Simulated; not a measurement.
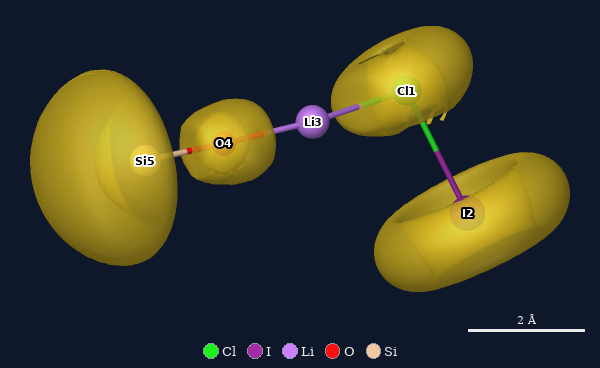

The picture shows: ClILiOSi (charge +1). Isosurface of the electron localisation function at 0.8 (yellow), seen at a tilt. Only the valence region is drawn (cores and ρ < 0.01 e/Å³ removed).

Geometry: PBE0-D3(BJ)/def2-SVP; core potentials replace the inner electrons of I.

Computed with isolated molecule in a Gaussian basis; Kohn-Sham density functional theory, functional PBE0.

```tsv
atom	x (Å)	y (Å)	z (Å)
Cl	0.4975	1.8389	-0.8493
I	0.4190	0.7760	-2.9884
Li	0.2257	0.0228	0.6293
O	-0.4546	-1.1530	1.7733
Si	-1.0617	-2.1461	2.7877
```

What do the ELF domains correspond to?

Answer. The surface consists of one lobe on Si, pointing away from the bonds (lone pairs), one region wrapped around Cl (its valence shell), one region wrapped around I (its valence shell) and one region wrapped around O (its valence shell).

Values along some short contacts:
Si–O (1.54 Å): the ELF peaks at about 0.85 between the atoms (a polar covalent bond). Li–O (1.78 Å): the ELF peaks at about 0.90 in the valence shell of O, 0.6 Å from its nucleus, and falls to about 0.15 next to Li; a closed-shell, largely ionic contact.

The run behind this (5 atoms in its input) took 11 s of wall time on one thread of Intel Xeon Platinum 8488C (Sapphire Rapids). Command: `dft run input.yaml --threads 1 --pin off --max-ram 2610MiB --events-out events.jsonl --progress --plain --runs-dir runs`. The host was shared, and the program was a development build.
